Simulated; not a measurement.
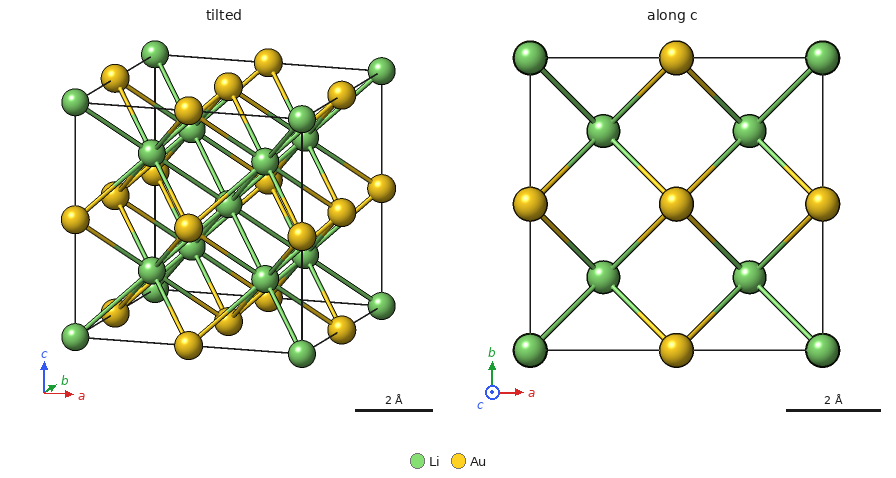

Shown here is a ball-and-stick view of the crystal, taken slightly off an axis and along the c axis. The parallelepiped is the conventional unit cell.

Li5Au3, space group Im-3m (No. 229), a = 6.266 Å, b = 6.266 Å, c = 6.266 Å, α = 90.00°, β = 90.00°, γ = 90.00°. Its origin is a structure type filled with these elements by a generator (whether the compound takes this form wasn't checked). Earlier steps of the study may have refined or changed the cell and positions. A calculation with the program used it as input.

This one geometry was computed with an electronic-structure code (DFT, plane waves, PAW) at four levels of theory: LDA, PBE, r2SCAN and PBE with spin-orbit coupling.

> Which level gives the highest pressure at this volume, and what does that say about its equilibrium volume?

Highest: PBE (0.0 GPa), which points to the largest equilibrium volume. Lowest, with the smallest volume: LDA (-5.0 GPa). Levels within 0.5 GPa of each other can't be told apart.

> How does the band gap change with the level of theory?

All levels give a metal.

> Collect the results in a table.

| level | cutoff (eV) | k-mesh of the run's cell | gap (eV) | pressure (GPa) |
| --- | --- | --- | --- | --- |
| LDA | 420 | 8×8×8 | metal | -5.0 |
| PBE | 420 | 8×8×8 | metal | 0.0 |
| r2SCAN | 500 | 8×8×8 | metal | -1.2 |
| PBE with spin-orbit coupling | 420 | 8×8×8 | metal | -0.7 |

Gaps are taken on the k-mesh, the band path or extra points of each run.

Wall times with 8 atoms in the input: LDA single point, 25 s; PBE single point, 26 s; r2SCAN single point, 36 s; PBE single point with spin-orbit coupling, 58 s. They ran on 4 threads of Arm Neoverse V2. Launch command: `dft run input.yaml --threads 4 --pin off --max-ram 8192MiB --backend cpu --events-out ev --progress --plain --runs-dir out`. Each time covers all that its run computed. The hosts were shared, so the times are rough. The program was a development build.
